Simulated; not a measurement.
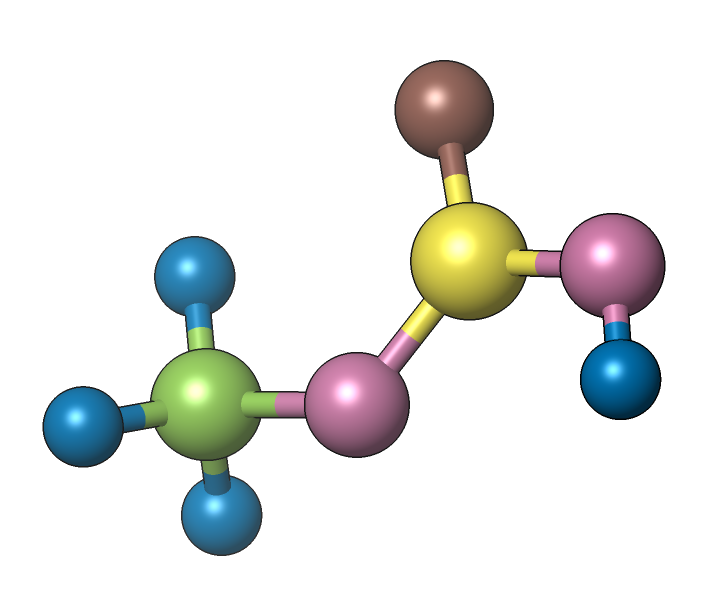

Rendered structure (ball-and-stick style). Colours: boron yellow, oxygen pink, carbon green, hydrogen blue, fluorine brown.

Computed geometry: PBE0-D4/def2-TZVP optimisation.

> What is the molecular formula?

CH4BFO2, 9 atoms: 1 carbon, 4 hydrogen, 1 boron, 1 fluorine and 2 oxygen.

> Give the symmetry (Schoenflies symbol).

Cs.

More results for the same structure follow; atom numbers are the same in all pictures, views and colours differ.

## Geometry

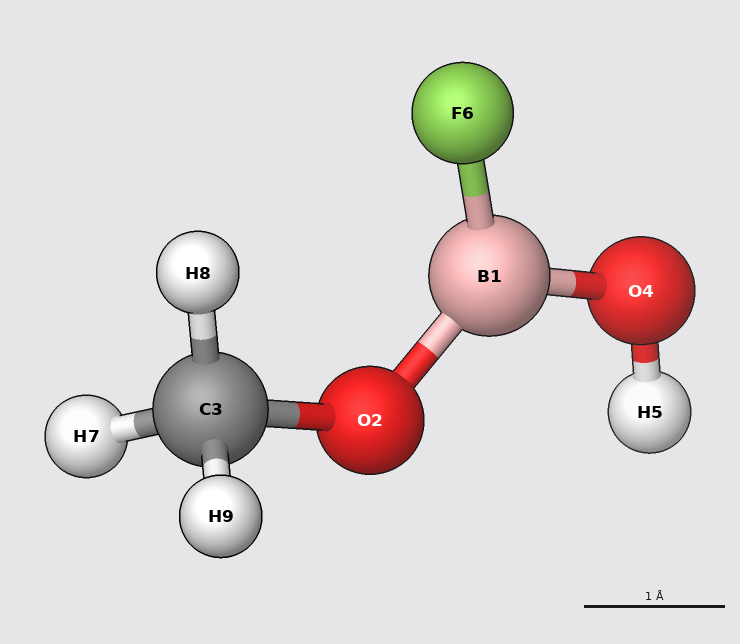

The atoms are numbered.

Estimate the angles O2–B1–O4, O2–B1–F6, O4–B1–F6, B1–O2–C3, O2–C3–H8, O2–C3–H7, B1–O4–H5.

| angle | degrees |
| --- | --- |
| O2–B1–O4 | 121.1 |
| O2–B1–F6 | 121.5 |
| O4–B1–F6 | 117.5 |
| B1–O2–C3 | 122.6 |
| O2–C3–H8 | 111.8 |
| O2–C3–H7 | 108.9 |
| B1–O4–H5 | 112.0 |

## Vibrations

Harmonic vibrations computed with RKS PBE0-D4/def2-TZVP at a stationary point of the same level.

> How many vibrational modes are there, and where do they lie?

21 modes: 40, 148, 244, 423, 531, 537, 677, 825, 989, 1143, 1190, 1210, 1421, 1467, 1497, 1503, 1528, 3052, 3128, 3139, 3905 cm⁻¹.

## Electronic properties

Method: RKS BHLYP-D4/def2-TZVPP.

> Give the dispersion correction at this level.

−13.5 kJ/mol.

## Charges

The questions are on Mulliken charges. Properties computed with RKS PBE0-D4/def2-TZVP.

> Which atom carries the highest charge (most positive or least negative)?

B1 (0.44 e).

> And the lowest?

O4 (−0.42 e).

Give the Mulliken charges atom by atom.

```csv
atom,value (e)
B1,0.44
O2,−0.28
C3,−0.20
O4,−0.42
H5,0.34
F6,−0.27
H7,0.13
H8,0.13
H9,0.13
```

## Dipole moment

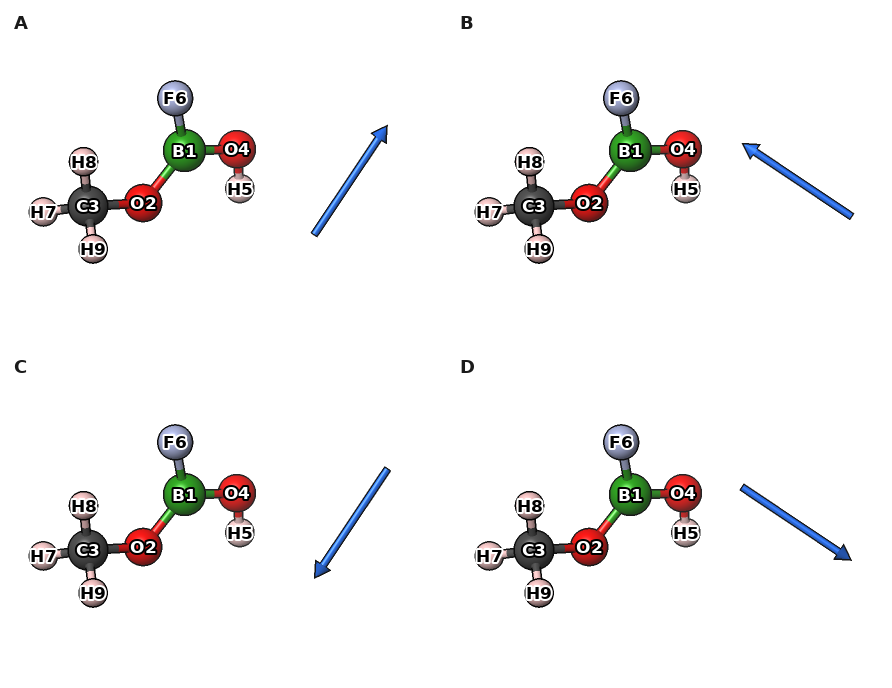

The same molecule four times, each with an arrow. Method: RKS PBE0-D4/def2-TZVP.

> Which arrow points along the dipole moment, from the negative to the positive end?

C. The dipole moment is 2.30 D; it points from the side of F6 to the side of H7, H9 (the outermost atoms at the two ends).

Mulliken values depend strongly on the basis set and can even reverse the polarity of a bond.

Wall-clock times with 9 atoms in the input: BHLYP-D4/def2-TZVPP, 3.3 s; PBE0-D4/def2-TZVP vibrational analysis, 2.7 min; PBE0-D4/def2-TZVP, 3 min. They ran on 4 threads of Intel Xeon at 2.5 GHz. Launch command: `dft run in.yaml --threads 4 --pin off --events-out ev --progress --plain --max-ram 9574MiB`. This isn't a like-for-like benchmark. The hosts were shared, and the program was a development build.
